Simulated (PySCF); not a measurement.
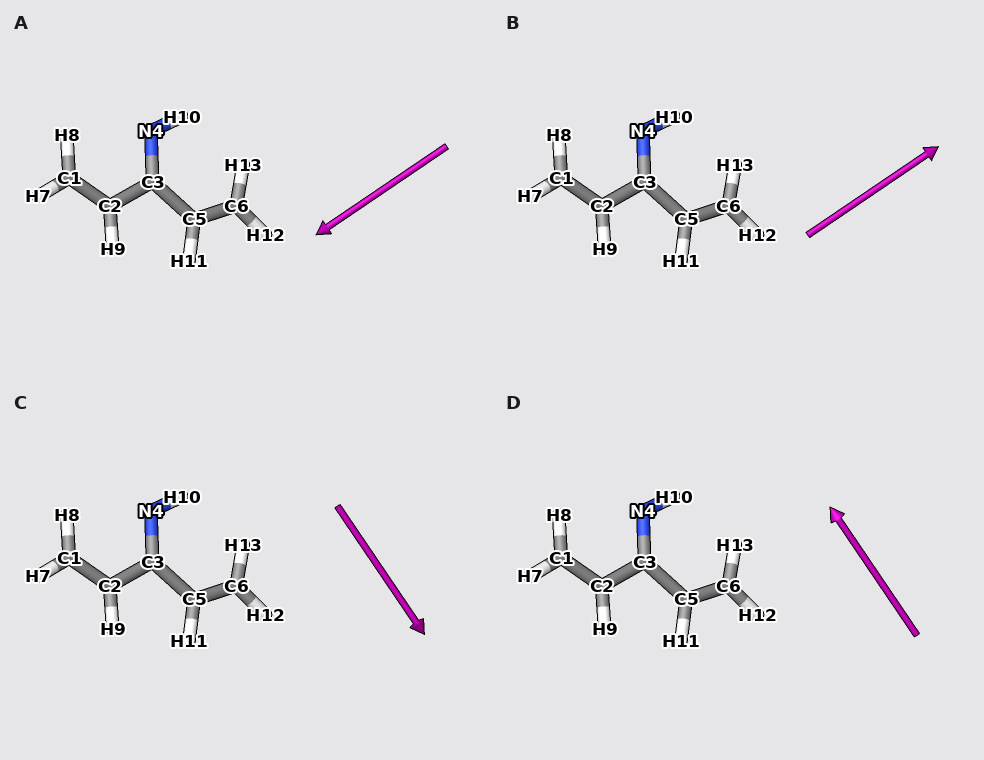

The same molecule four times, each with an arrow. Computed geometry: GFN2-xTB optimisation. No frequency run is at hand to confirm it as a minimum. Method: B3LYP/def2-SVPD, gas phase (PySCF 2.14.0).

Question: Which arrow points along the dipole moment, from the negative to the positive end?

Answer: C. The dipole moment is 1.99 D; it points from the side of H8 to the side of H12 (the outermost atoms at the two ends).

Timing: the TDDFT B3LYP/def2-SVPD run behind this (13 atoms in its input) took 16 s (wall time) on one thread (processor not recorded).
